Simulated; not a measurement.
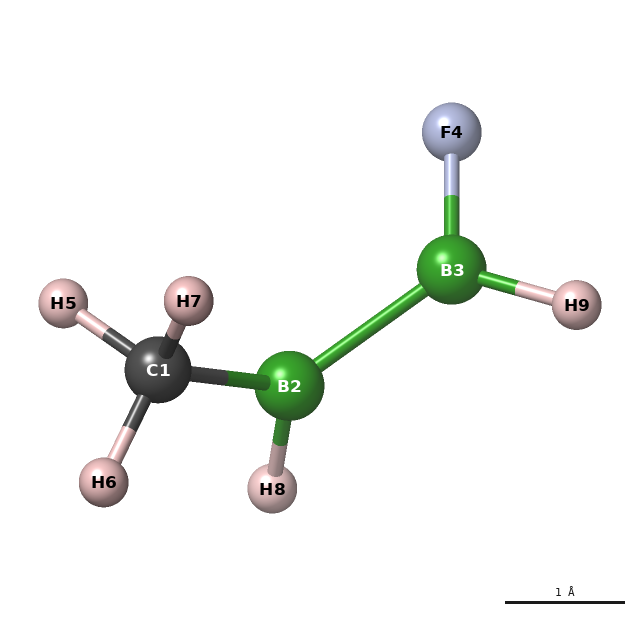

The view is orthographic, and the bar gives the scale. The geometry was computed by an optimisation with PBE0-D4/def2-TZVP. No frequency run is at hand to confirm it as a minimum.

Write Cartesian coordinates in Å in the frame of the picture: x to the right, y up, z towards the viewer, origin at the mean of the atomic positions.

```xyz
9
CH5B2F
C   -1.06  -0.27   0.67
B    0.05  -0.41  -0.41
B    1.41   0.57  -0.52
F    1.41   1.73  -1.18
H   -1.86   0.29   0.15
H   -1.52  -1.22   0.97
H   -0.80   0.31   1.56
H   -0.10  -1.27  -1.24
H    2.46   0.27   0.00
```

The PBE0-D4/def2-TZVP run behind this (9 atoms in its input) needed 33 s on 2 threads of Arm Neoverse V1. The host was shared with other jobs. The program was a development build.
